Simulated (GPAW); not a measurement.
# Eigenchannels: Mo chain with one Si atom in line

The transmission of a Mo chain with one Si atom in line is taken apart here into eigenchannels, independent ways through the junction (PBE in GPAW, DZP basis). They are numbered by size at each energy, so that one number can stand for different waves at different energies. The atoms stand where they were built, without relaxation. Both spins are treated alike.

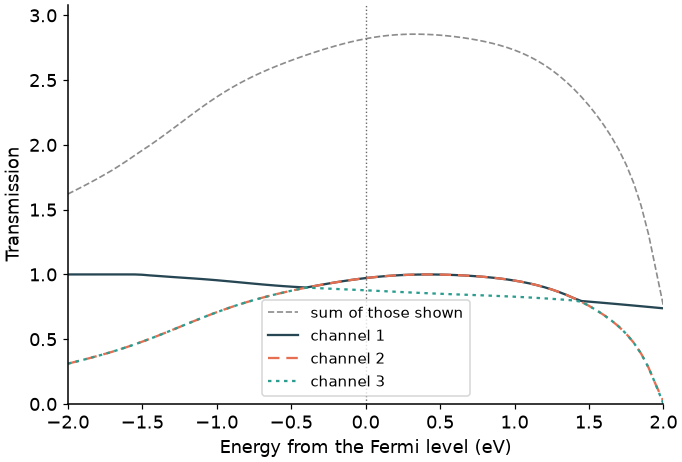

At the Fermi level channel 1, channel 2 and channel 3 pass 0.97, 0.97 and 0.88 of an electron wave for each spin. In this window channel 2 passes more than a tenth only up to 1.95 eV. The leads are straight, evenly spaced chains, which a free chain of such atoms needn't be.

Values given without a source come from calculations.

Run time: 3 min on 1 thread of Arm Neoverse V2, shared host (GPAW, transmission, PBE, LCAO, SiMo14, 15 atoms, k-mesh 1×1×3, basis dzp, transverse mesh 1×1).
